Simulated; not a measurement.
# Fe(100) / 5 layers LiH / Fe(100): current against voltage, part 2 of 3

How does Fe(100) / 5 layers LiH / Fe(100) conduct as the bias rises, and where does the voltage fall?

unnamed code; plane-wave DFT, PBE+D3(BJ), PAW files, collinear spin; relaxation of a short slab with its lowest layers held; PAW set soft_1 (the session's first sound run).

So far. Step 2 (Relaxation of a short slab): The largest force component on a free atom ends at 0.020 eV/Å, under the tolerance of 0.03, after 25 steps.

**3. The bias sweep**

a

This step: plane-wave DFT, PBE, PAW files, collinear spin; density and current solved under bias between two reservoirs (Landauer), middle relaxed in a short slab, bulk layers laid on; PAW set soft_1.

System of this step: Fe(100) / 5 layers LiH / Fe(100). The cell holds 41 atoms: 31 Fe, 5 H and 5 Li. Its edges and angles: a = 2.866 Å, b = 2.866 Å, c = 65.970 Å, α = 90.0°, β = 90.0°, γ = 90.0°. It derives from LiH and Fe. Regions: left lead, 16 atoms (16 Fe); barrier, 10 atoms (5 H and 5 Li); right lead, 15 atoms (15 Fe). Vacuum lies along c.

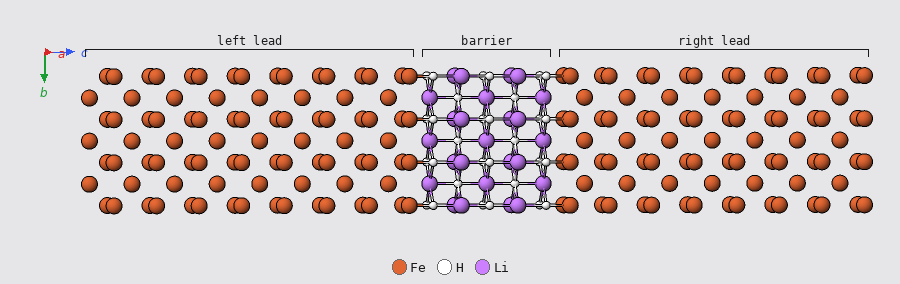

The cell of this step (iron orange, hydrogen white, lithium purple). 1×3×1 cells are drawn. Some periodic images of atoms are drawn too.

input.yaml reads:

```yaml
crystal:
  lattice:
    - [2.8665, 0.0, 0.0]
    - [0.0, 2.8665, 0.0]
    - [0.0, 0.0, 65.9702915515]
  atoms:
    - { symbol: Fe, position: [0.5, 0.5, 0.1061083684], spin: 3.0 }
    - { symbol: Fe, position: [0.0, 0.0, 0.1278340568], spin: 3.0 }
    - { symbol: Fe, position: [0.5, 0.5, 0.1495597453], spin: 3.0 }
    - { symbol: Fe, position: [0.0, 0.0, 0.1712854337], spin: 3.0 }
    - { symbol: Fe, position: [0.5, 0.5, 0.1930111221], spin: 3.0 }
    - { symbol: Fe, position: [0.0, 0.0, 0.2147368106], spin: 3.0 }
    - { symbol: Fe, position: [0.5, 0.5, 0.236462499], spin: 3.0 }
    - { symbol: Fe, position: [0.0, 0.0, 0.2581881874], spin: 3.0 }
    - { symbol: Fe, position: [0.5, 0.5, 0.2799138759], spin: 3.0 }
    - { symbol: Fe, position: [0.0, 0.0, 0.3016395643], spin: 3.0 }
    - { symbol: Fe, position: [0.5, 0.5, 0.3233652527], spin: 3.0 }
    - { symbol: Fe, position: [0.0, 0.0, 0.3450909412], spin: 3.0 }
    - { symbol: Fe, position: [0.5, 0.5, 0.3668166296], spin: 3.0 }
    - { symbol: Fe, position: [0.0, 0.0, 0.388542318], spin: 3.0 }
    - { symbol: Fe, position: [0.5, 0.5, 0.4112786855], spin: 3.0 }
    - { symbol: Fe, position: [0.0, 0.0, 0.4291852262], spin: 3.0 }
    - { symbol: H, position: [0.0, 0.0, 0.4537357175] }
    - { symbol: Li, position: [0.5, 0.5, 0.4533375365] }
    - { symbol: H, position: [0.5, 0.5, 0.4823068296] }
    - { symbol: Li, position: [0.0, 0.0, 0.4824976205] }
    - { symbol: H, position: [0.0, 0.0, 0.5113668909] }
    - { symbol: Li, position: [0.5, 0.5, 0.5113715912] }
    - { symbol: H, position: [0.5, 0.5, 0.5404294657] }
    - { symbol: Li, position: [0.0, 0.0, 0.5402424655] }
    - { symbol: H, position: [0.0, 0.0, 0.5689935343] }
    - { symbol: Li, position: [0.5, 0.5, 0.569396797] }
    - { symbol: Fe, position: [0.0, 0.0, 0.593546834], spin: 3.0 }
    - { symbol: Fe, position: [0.5, 0.5, 0.611457682], spin: 3.0 }
    - { symbol: Fe, position: [0.0, 0.0, 0.6331833704], spin: 3.0 }
    - { symbol: Fe, position: [0.5, 0.5, 0.6549090588], spin: 3.0 }
    - { symbol: Fe, position: [0.0, 0.0, 0.6766347473], spin: 3.0 }
    - { symbol: Fe, position: [0.5, 0.5, 0.6983604357], spin: 3.0 }
    - { symbol: Fe, position: [0.0, 0.0, 0.7200861241], spin: 3.0 }
    - { symbol: Fe, position: [0.5, 0.5, 0.7418118126], spin: 3.0 }
    - { symbol: Fe, position: [0.0, 0.0, 0.763537501], spin: 3.0 }
    - { symbol: Fe, position: [0.5, 0.5, 0.7852631894], spin: 3.0 }
    - { symbol: Fe, position: [0.0, 0.0, 0.8069888779], spin: 3.0 }
    - { symbol: Fe, position: [0.5, 0.5, 0.8287145663], spin: 3.0 }
    - { symbol: Fe, position: [0.0, 0.0, 0.8504402547], spin: 3.0 }
    - { symbol: Fe, position: [0.5, 0.5, 0.8721659432], spin: 3.0 }
    - { symbol: Fe, position: [0.0, 0.0, 0.8938916316], spin: 3.0 }
magnetization:
  spin_polarized: true
kpoints:
  mp_grid: { grid: [7, 7, 1] }
hamiltonian:
  xc: pbe
  pseudopotentials: { kind: paw, paw: { folder: soft_1 } }
scf:
  occupations: { method: fermi_dirac, width: 0.1 }
  max_iter: 80
output:
  current_voltage:
    leads: [[5, 7], [34, 36]]
    bias: [0.25, 0.5, 1.0]
    kmesh: [18, 18]
    de: 0.036
    electrode_ends: [15, 26]
  write_potential: true
  write_density: true
  volumetric_format: npy
  elf: true
```

Launch:

```sh
> dft run input.yaml --threads 4 --pin off --max-ram 15360MiB --backend cpu --events-out ev --progress --plain --runs-dir out
```

Numbers of over 12 decimals in the logs are rounded to 6 here.

Log:

```text
[...]
Crystal: 41 atoms, lattice volume = 542.066 Å³
Basis set: ecut = 420 eV, 10593 PW (Γ)
Bands: 366, of which v1, the nominal top of the filled ones, is band 258 counted from 1 (257 counted from 0)
Symmetry: 8 space group operations
[...]
k-points: 10 of 49
[...]
Starting moments: Σ|m| = 93 μB on 31 of 41 sites
[...]
SCF iter   1: F=—  HF=-140001.320007 eV  |F-HF|=—  |Δ(HF+E_count)|=         —  Δρ=9.64e-2 (↑9.64e-2 ↓5.35e-2)  dr2=3.16e2  dr2_m=1.88e1  M=67.877 μB ∫|m|=69.262 μB  β_m=0.30  ethr=3.10e-3  ⟨swp⟩=6.7  Hψ=29186  notcnv=0  defer=500
[...]
SCF iter  19: F=-139998.307482 eV  HF=-139998.307482 eV  |F-HF|=1.32e-8  |Δ(HF+E_count)|=  4.66e-10  Δρ=5.34e-7 (↑4.10e-7 ↓5.34e-7)  dr2=1.23e-8  dr2_m=2.86e-10  M=67.769 μB ∫|m|=71.593 μB  ethr=1.12e-11  ⟨swp⟩=12.5  Hψ=33778  notcnv=0
SCF 1 converged in 19 iterations: F = -139998.307482 eV  dr2 = 1.23e-8
[...]
bias +0 V, iteration  1: dr2 2.82e-1 eV, mean Fermi level 11.6485 eV
bias +0 V, iteration  2: dr2 1.40e-1 eV, mean Fermi level 11.6507 eV
bias +0 V, iteration  3: dr2 2.80e-3 eV, mean Fermi level 11.6474 eV
bias +0 V, iteration  4: dr2 4.98e-4 eV, mean Fermi level 11.6517 eV
bias +0 V, iteration  5: dr2 8.86e-4 eV, mean Fermi level 11.6501 eV
bias +0 V, iteration  6: dr2 7.00e-4 eV, mean Fermi level 11.6510 eV
bias +0 V, iteration  7: dr2 3.38e-4 eV, mean Fermi level 11.6502 eV
bias +0 V, iteration  8: dr2 5.31e-5 eV, mean Fermi level 11.6512 eV
bias +0 V, iteration  9: dr2 1.72e-4 eV, mean Fermi level 11.6510 eV
bias +0 V, iteration 10: dr2 8.25e-5 eV, mean Fermi level 11.6510 eV
bias +0 V, iteration 11: dr2 4.48e-5 eV, mean Fermi level 11.6509 eV
bias +0 V, iteration 12: dr2 5.43e-6 eV, mean Fermi level 11.6511 eV
bias +0 V, iteration 13: dr2 3.36e-7 eV, mean Fermi level 11.6510 eV
bias +0 V, iteration 14: dr2 8.70e-8 eV, mean Fermi level 11.6510 eV
bias +0.25 V, iteration  1: dr2 3.76e2 eV, mean Fermi level 11.6563 eV
bias +0.25 V, iteration  2: dr2 1.18e2 eV, mean Fermi level 11.6486 eV
bias +0.25 V, iteration  3: dr2 8.18e-1 eV, mean Fermi level 11.6462 eV
bias +0.25 V, iteration  4: dr2 3.16e-1 eV, mean Fermi level 11.6543 eV
bias +0.25 V, iteration  5: dr2 5.63e-1 eV, mean Fermi level 11.6388 eV
bias +0.25 V, iteration  6: dr2 1.06e-1 eV, mean Fermi level 11.6491 eV
bias +0.25 V, iteration  7: dr2 1.43e-1 eV, mean Fermi level 11.6427 eV
bias +0.25 V, iteration  8: dr2 1.61e-1 eV, mean Fermi level 11.6474 eV
bias +0.25 V, iteration  9: dr2 2.30e-3 eV, mean Fermi level 11.6474 eV
bias +0.25 V, iteration 10: dr2 1.14e-2 eV, mean Fermi level 11.6487 eV
bias +0.25 V, iteration 11: dr2 7.36e-3 eV, mean Fermi level 11.6485 eV
bias +0.25 V, iteration 12: dr2 1.46e-3 eV, mean Fermi level 11.6486 eV
bias +0.25 V, iteration 13: dr2 4.98e-4 eV, mean Fermi level 11.6480 eV
bias +0.25 V, iteration 14: dr2 8.29e-4 eV, mean Fermi level 11.6488 eV
bias +0.25 V, iteration 15: dr2 3.30e-4 eV, mean Fermi level 11.6482 eV
bias +0.25 V, iteration 16: dr2 7.73e-4 eV, mean Fermi level 11.6487 eV
bias +0.25 V, iteration 17: dr2 4.50e-4 eV, mean Fermi level 11.6481 eV
bias +0.25 V, iteration 18: dr2 1.45e-4 eV, mean Fermi level 11.6481 eV
bias +0.25 V, iteration 19: dr2 1.09e-5 eV, mean Fermi level 11.6482 eV
bias +0.25 V, iteration 20: dr2 5.98e-6 eV, mean Fermi level 11.6482 eV
bias +0.25 V, iteration 21: dr2 2.90e-6 eV, mean Fermi level 11.6482 eV
bias +0.25 V, iteration 22: dr2 9.49e-7 eV, mean Fermi level 11.6482 eV
bias +0.25 V, iteration 23: dr2 2.39e-6 eV, mean Fermi level 11.6482 eV
bias +0.25 V, iteration 24: dr2 1.05e-6 eV, mean Fermi level 11.6482 eV
bias +0.25 V, iteration 25: dr2 5.14e-7 eV, mean Fermi level 11.6482 eV
bias +0.25 V, iteration 26: dr2 5.90e-7 eV, mean Fermi level 11.6482 eV
[...]
bias +0.5 V, iteration  9: dr2 6.45e-7 eV, mean Fermi level 11.6450 eV
bias +0.5 V, iteration 10: dr2 2.87e-8 eV, mean Fermi level 11.6449 eV
bias +1 V, iteration  1: dr2 5.50e-4 eV, mean Fermi level 11.6388 eV
bias +1 V, iteration  2: dr2 1.12e-4 eV, mean Fermi level 11.6374 eV
bias +1 V, iteration  3: dr2 3.00e-5 eV, mean Fermi level 11.6373 eV
bias +1 V, iteration  4: dr2 9.51e-6 eV, mean Fermi level 11.6371 eV
bias +1 V, iteration  5: dr2 1.08e-5 eV, mean Fermi level 11.6371 eV
bias +1 V, iteration  6: dr2 2.17e-6 eV, mean Fermi level 11.6371 eV
bias +1 V, iteration  7: dr2 7.44e-7 eV, mean Fermi level 11.6370 eV
bias +1 V, iteration  8: dr2 1.97e-7 eV, mean Fermi level 11.6370 eV
bias +1 V, iteration  9: dr2 4.67e-7 eV, mean Fermi level 11.6371 eV
bias +1 V, iteration 10: dr2 4.60e-8 eV, mean Fermi level 11.6371 eV
transmission: 451 of 4510 steps passed
transmission: 902 of 4510 steps passed
[...]
transmission: 5060 of 5060 steps passed
[...]
SCF converged after 19 iterations
Magnetization: 67.7694 μB (291.8847 up, 224.1153 down)
Absolute magnetization: 71.6346 μB (∫|ρ↑−ρ↓|, with the PAW one-centre terms)
[...]
Per-site moments (μB) at R_I (Å): [(2.983159, 1.024016), (2.415785, 1.024016), (2.412369, 1.024016), (2.294100, 1.024016), (2.295082, 1.024016), (2.276960, 1.024016), (2.275555, 1.024016), (2.274000, 1.024016), (2.273077, 1.024016), (2.280912, 1.024016), (2.263200, 1.024016), (2.303719, 1.024016), (2.322635, 1.024016), (2.414170, 1.024016), (2.051815, 0.967739), (0.427922, 0.668086), (-0.00616744, 0.668086), (-0.0057 [...]
Free energy (F): -139998.307482 eV
[...]
Internal energy: -139997.241341 eV  (E = F + TS)
E sigma→0 (E₀):  -139997.774411 eV
Entropy (-TS):   -1.066141 eV (-26.003 meV/atom)
Fermi energy:    11.644529 eV
[...]
--- Band table (eV; the first three rows and the last of 20) ---
  k-point 0 ↑: bands = [... 254 lower, 10.5432, 10.5529, 10.5918, 10.6003, 10.6061, 10.6064, 10.6368, 10.6429, ... 104 higher]
  k-point 1 ↑: bands = [... 254 lower, 10.4867, 10.5030, 10.5555, 10.5921, 10.5950, 10.5957, 10.5962, 10.6108, ... 104 higher]
  k-point 2 ↑: bands = [... 254 lower, 10.4959, 10.4968, 10.5079, 10.5093, 10.5185, 10.5427, 10.5438, 10.5998, ... 104 higher]
  k-point 9 ↓: bands = [... 254 lower, 13.3891, 13.4449, 13.4581, 13.4676, 13.4846, 13.5251, 13.5600, 13.5671, ... 104 higher]
--- Current–voltage curve ---
  leads      : [5, 7] from 7.00 to 25.63 and [34, 36] from 40.34 to 58.97 Å, reservoirs outside 18.86 and 47.11
  electrodes : end at 28.31 and 39.16 Å
  density    : 392 bands, filled at a thermal energy of 1.000e-1 eV; current at 300 K
  bias (V)   current (A)   every other point   every other energy   edges, levels   drop (V)   electrons moved   misfit (meV)   iterations
        +0      0.0000e0            0.0000e0             0.0000e0        0.0000e0     +0.000            0.00e0           44.3   14
     +0.25     3.0604e-8           3.5736e-8            2.9443e-8       8.9595e-9     +0.250           1.81e-3           44.5   27
      +0.5     6.7059e-8           6.4123e-8            6.6857e-8       2.5948e-9     +0.500           3.61e-3           44.9   10
        +1     1.5385e-7           1.5146e-7            1.5412e-7       6.7959e-9     +0.999           7.23e-3           45.5   10
  At 0 V the conductance is 1.4582e-7 S, 1.7747e12 S/m².
```

It took 52 min on 4 threads of Intel Xeon Platinum 8375C at 2.90GHz (Ice Lake), shared host; peak memory 7.3 GiB.

Reading the cycles: dr2 is the Hartree energy of the density residual (eV), the measure of convergence; HF is the Harris–Foulkes estimate of the energy, which meets the free energy F at convergence.

Numbers from this step:

| Quantity | Value |
| --- | --- |
| free energy | -139998.3075 eV |
| energy at zero smearing | -139997.7744 eV |
| Fermi energy | 11.64 eV |
| magnetization | 67.77 μB |
| absolute magnetization | 71.63 μB |
| conductance at 0 V | 1.77e12 S/m² |
| conductance at 0 V per cell | 0.001882 G₀ |
| current at 0.25 V | 3.06e-8 A |
| voltage drop at 0.25 V | 0.2498 V |
| current at 0.5 V | 6.71e-8 A |
| voltage drop at 0.5 V | 0.4995 V |
| current at 1 V | 1.54e-7 A |
| voltage drop at 1 V | 0.9988 V |
| cell area | 8.217 Å² |
| I/V at the lowest positive bias, per cell | 0.001580 G₀ |

Cell area 8.217 Å². Table of current through one cell by bias:

| bias (V) | I (nA) | current ampere up (nA) | current_ampere down (nA) |
| --- | --- | --- | --- |
| 0.000 | 0 | 0 | 0 |
| 0.250 | 30.6 | 20.4 | 10.2 |
| 0.500 | 67.1 | 55.6 | 11.5 |
| 1.000 | 154 | 146 | 7.71 |

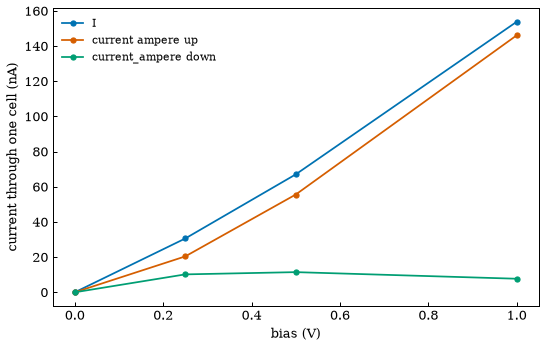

Current through one cell, plotted against bias.

Curves for up to five of the biases; the window between the two Fermi levels is ±V/2. The transmission per spin, zone mean, spin up by energy, zero at the mean Fermi level; read off at these points:

| energy (eV) | 0 V | 0.25 V | 0.5 V | 1 V |
| --- | --- | --- | --- | --- |
| -0.70 | - | - | - | 5.0e-4 |
| -0.60 | - | - | - | 3.5e-4 |
| -0.50 | - | - | 5.8e-4 | 6.4e-4 |
| -0.40 | - | - | 8.4e-4 | 8.0e-4 |
| -0.30 | - | 8.7e-4 | 0.00120 | 0.00105 |
| -0.20 | 0.00108 | 9.8e-4 | 0.00123 | 0.00130 |
| -0.10 | 0.00150 | 0.00143 | 0.00136 | 0.00239 |
| 0.00 | 0.00215 | 0.00183 | 0.00154 | 0.00581 |
| 0.10 | 0.00300 | 0.00277 | 0.00223 | 0.00387 |
| 0.20 | 0.00398 | 0.00390 | 0.00690 | 0.00410 |
| 0.22 | 0.00440 | 0.00400 | 0.00783 | 0.00415 |
| 0.25 | 0.00399 | 0.00385 | 0.0106 | 0.00450 |
| 0.30 | - | 0.00787 | 0.00799 | 0.00528 |
| 0.36 | - | 0.0130 | 0.00861 | 0.00615 |
| 0.40 | - | - | 0.00945 | 0.00724 |
| 0.50 | - | - | 0.0119 | 0.0114 |
| 0.60 | - | - | - | 0.0169 |
| 0.70 | - | - | - | 0.0242 |

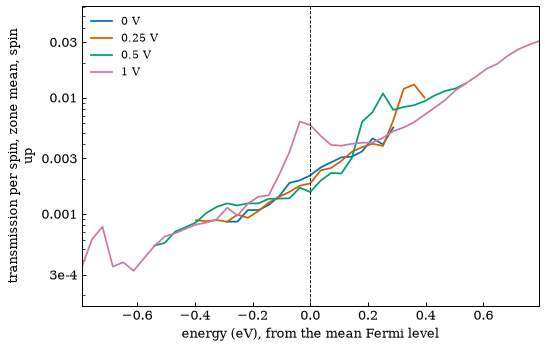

Transmission per spin, zone mean, spin up, plotted against energy.

Curves for up to five of the biases; the window between the two Fermi levels is ±V/2. Table of transmission per spin, zone mean, spin down by energy, zero at the mean Fermi level; read off at these points:

```
energy (eV)      0 V   0.25 V    0.5 V      1 V
      -0.60        -        -        -   2.1e-5
      -0.40        -        -   1.4e-4   8.9e-5
      -0.20   7.9e-4   2.4e-4   2.6e-4   2.5e-4
      -0.11   4.4e-4   4.6e-4   7.2e-4   1.7e-4
       0.00  0.00130  0.00159   5.0e-4   3.6e-4
       0.14  0.00820  0.00153   6.3e-4   1.4e-4
       0.20  0.00325  0.00235  0.00138   1.5e-4
       0.36        -  0.00286   1.2e-4   1.4e-4
       0.40        -        -   1.1e-4   2.0e-4
       0.60        -        -        -  0.00137
       0.76        -        -        -   0.0119
```

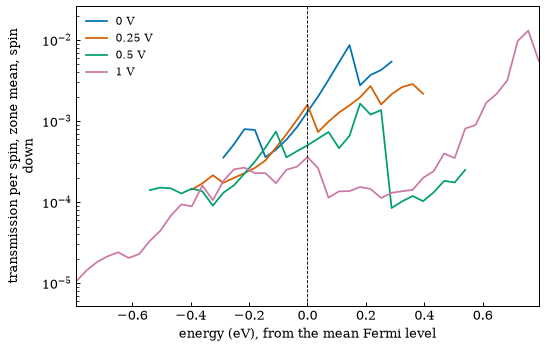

Transmission per spin, zone mean, spin down against energy.

The open channels of the leads at 0 V, zone mean by energy, zero at the Fermi level:

```
energy (eV)  channels left up  channels_left down  channels right up  channels_right down
     -0.288              2.19                1.19               2.17                 1.18
     -0.252              2.20                1.13               2.10                 1.12
     -0.216              2.17                1.10               2.17                 1.10
     -0.180              2.20                1.03               2.15                 1.03
     -0.144              2.18                1.03               2.18                 1.03
     -0.108              2.10               0.994               2.10                0.994
     -0.072              2.07               0.969               2.07                0.969
     -0.036              2.04               0.858               2.06                0.858
      0.000              1.93               0.883               1.88                0.883
      0.036              1.91               0.870               1.86                0.870
      0.072              1.76               0.815               1.76                0.815
      0.108              1.54               0.796               1.54                0.796
      0.144              1.45               0.846               1.44                0.846
      0.180              1.23               0.883               1.24                0.883
      0.216              1.21               0.907               1.21                0.907
      0.252              1.16               0.858               1.13                0.858
      0.288              1.10               0.895               1.10                0.895
```

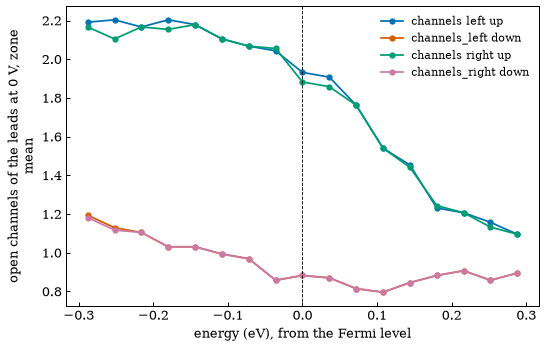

Open channels of the leads at 0 V, zone mean against energy.

The Hartree potential energy less that at 0 V, planar mean by z:

```
z (Å)  0.25 V (eV)  0.5 V (eV)  1 V (eV)
    0     -0.00297    -0.00605   -0.0133
    5        0.112       0.224     0.447
   10        0.122       0.244     0.486
   15        0.122       0.244     0.485
   20        0.122       0.244     0.485
   25        0.122       0.244     0.487
   30        0.108       0.216     0.433
   35      -0.0435     -0.0842    -0.153
   40       -0.128      -0.256    -0.514
   45       -0.128      -0.256    -0.514
   50       -0.128      -0.256    -0.513
   55       -0.128      -0.256    -0.513
   60       -0.129      -0.258    -0.517
   65      -0.0261     -0.0524    -0.106
```

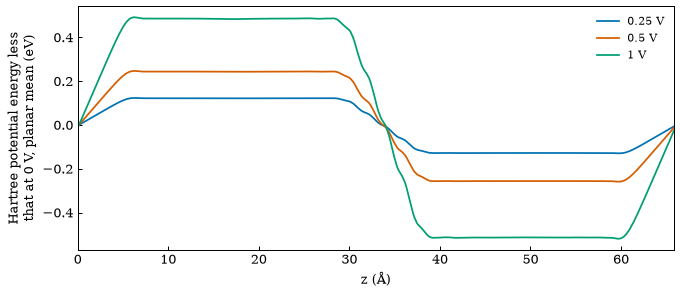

Hartree potential energy less that at 0 V, planar mean against z.

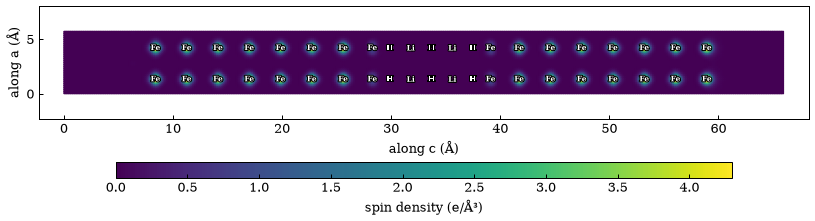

Spin density in the ca plane at fractional y = 0.000, with atoms of Fe and H and Li within 0.2 Å of it. The map starts off the cell's origin, so that atoms lie inside it.

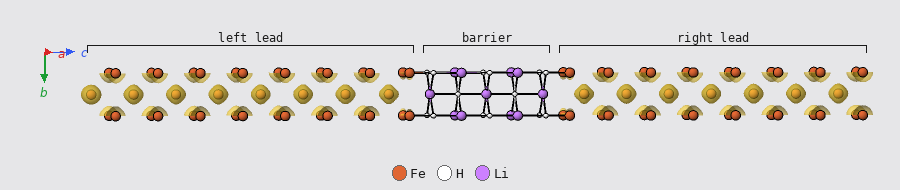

Surface of spin density = 0.64 e/Å³, which holds about 70 % of the integral of its size.

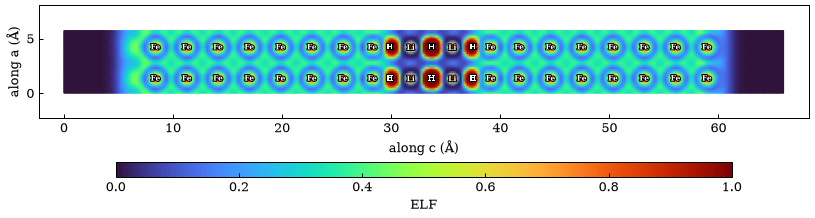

ELF in the ca plane at fractional y = 0.000, with atoms of Fe and H and Li within 0.2 Å of it. It is the smooth field of the valence electrons, not physical close to the nuclei. The map starts off the cell's origin, so that atoms lie inside it.

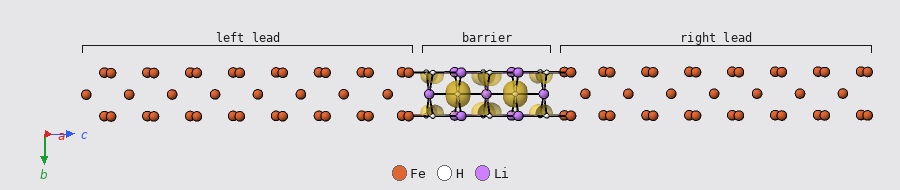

Surface of ELF = 0.85.

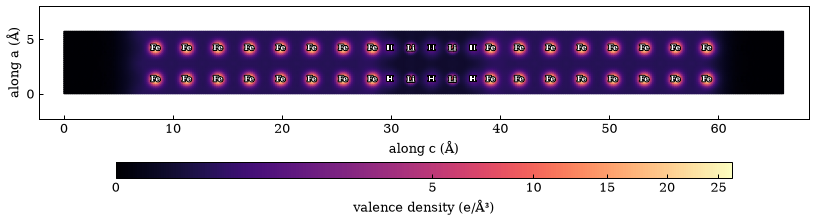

Valence density in the ca plane at fractional y = 0.000, with atoms of Fe and H and Li within 0.2 Å of it. It is the smooth field of the valence electrons, not physical close to the nuclei. The map starts off the cell's origin, so that atoms lie inside it. The colour scale is stretched toward low values.

The biased cycles converged, and the potential of a lead differs from one period to the next by at most 46 meV, within some hundredths of an eV as wanted.

By hand: at 1 V the transmission averages 0.00192 per spin between −V/2 and V/2, so I ≈ G0 T V = 7.748×10⁻⁵ S × 0.00192 × 1 V = 1.5e-7 A, against 1.5e-7 A from the program's sum.

**4. Differences of the sweep**

r

This step: plane-wave DFT, PBE, PAW files, collinear spin; density and current solved under bias between two reservoirs (Landauer), differences of the sweep; PAW set soft_1.

dI/dV by differences against bias:

```
bias (V)  dI/dV by differences (G0 a cell)
   0.125                           0.00158
   0.375                           0.00188
   0.750                           0.00224
```

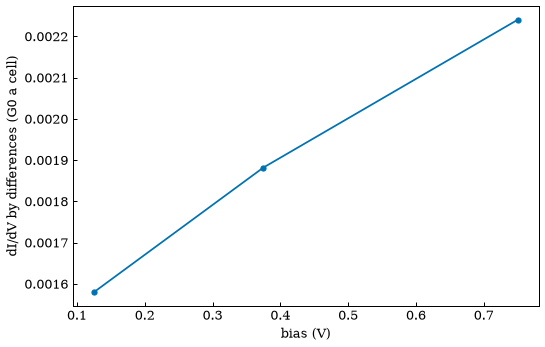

dI/dV by differences against bias.

(Continued in part 3 of 3.)

[Logs are printed without paths, hosts, clocks, repeated set-up lines and the standing remarks that a program may print on its own settings, such as how far it seeks lower states.]

[Hosts, paths, dates, database ids (printed as entryN), source tags and the programs' standing remarks are cut or masked in the printed files.]
